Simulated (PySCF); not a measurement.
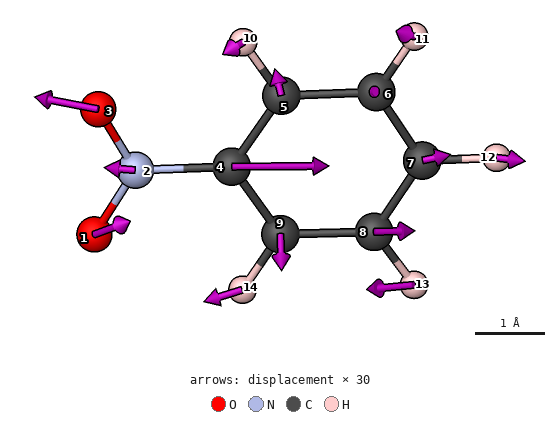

A relaxation of C6H5NO2. The starting structure is drawn; purple arrows show the displacements, 30 times their true length. The two geometries are superimposed by the best rigid fit.

A ball-and-stick model, seen at a tilt.

The start comes from GFN2-xTB. Its atoms were then displaced at random by about 0.01 Å.

Computed with PBE0-D3(BJ)/def2-TZVP geometry optimisation, gas phase (PySCF 2.14.0, density-fitted response routines). 

**Atoms of which element are displaced furthest, and by how much?**

Carbon: up to 0.048 Å, against 0.034 Å for oxygen.

**Describe the change and its energy.**

After 12 geometry steps the energy has fallen by 3.13 kcal/mol. The atom that moves furthest after the best rigid fit is C4 (0.048 Å). By element the largest moves are C 0.048 Å, O 0.034 Å, H 0.029 Å, N 0.016 Å. Some distances before and after: N2–C4 1.403 → 1.467 Å, O1–N2 1.241 → 1.212 Å, C8–C9 1.363 → 1.384 Å, C8–H13 1.100 → 1.083 Å. Bond angles that change, for instance: C5–C4–C9 118.4° → 122.4°, C4–C5–C6 121.1° → 118.5°, C7–C8–H13 117.7° → 120.2°.

Timing: the PBE0-D3(BJ)/def2-TZVP geometry optimisation behind this (14 atoms in its input) took 8.7 min on 2 threads of Intel Xeon Platinum 8259CL, with a peak memory of 1.9 GiB. The host was shared with other jobs, which can slow a run.
